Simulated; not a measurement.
Strength of the Si–Si bond: SiH2(CH3)(SiF3) → SiH2(CH3) + SiF3

Species: SiH2(CH3)(SiF3), singlet; SiH2(CH3), doublet; SiF3 (trifluorosilyl) `F[Si](F)F`, doublet. 

Shapes, held fixed at every level: PBE0-D4/def2-TZVP. Programs: an electronic-structure code. The zero-point and thermal change to 298 K, harmonic and unscaled (PBE0-D4/def2-TZVP), is -9.1 kJ/mol.

```tsv
level	kind	ΔH(298 K) (kJ/mol)	less CCSD(T)/CBS estimate	core time (sum over the molecules)
PBE-D4/def2-TZVPP	GGA	+336.0	-20.8	25 s
B3LYP-D4/def2-TZVPP	global hybrid	+339.4	-17.4	44 s
PBE0-D4/def2-TZVPP	global hybrid	+341.2	-15.6	28 s
B2PLYP/def2-TZVPP	double hybrid	+334.5	-22.3	60 s
MP2/def2-SVP	perturbation theory	+330.6	-26.2	–
CCSD(T)/def2-SVP	coupled cluster or CI	+335.1	-21.7	44 s
CCSD(T)/CBS estimate	coupled cluster or CI	+356.8	0.0	23 min
```

The highest level, CCSD(T)/CBS estimate, gives ΔH(298 K) = +356.8 kJ/mol; the levels span +330.6 to +356.8. The column of differences is taken from that level and isn't an error. No measured value is set beside it here. Open shells run unrestricted unless RO is named. The CBS estimate extrapolates MP2 from def2-TZVPP and def2-QZVPP and adds CCSD(T) − MP2 in the triple-zeta set, cores frozen. Core time is wall time times threads, on shared x86 and Arm servers, and rough.

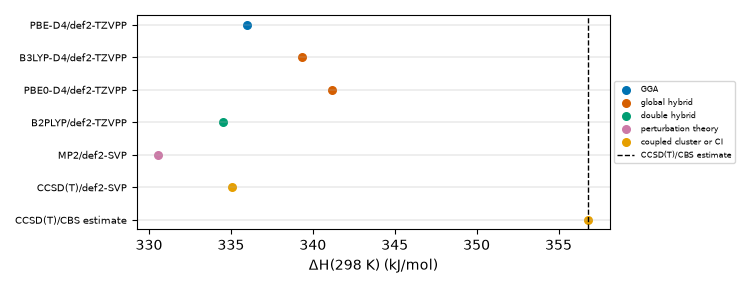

The values of the table, level by level.

Cost: 18 of the runs behind this (inputs of 4 to 11 atoms) needed 1.1 s to 4.8 min of wall time each (median 3.7 s), on 2 to 4 threads of Arm Neoverse V1 (where recorded). Of these: CCSD(T)/def2-SVP single point (3 runs), 1.4 to 8.5 s each; PBE0-D4/def2-TZVP vibrational analysis (3 runs), 21 s to 4.8 min each. This isn't a like-for-like benchmark. Some hosts were shared, so the times are rough. The program was a development build.
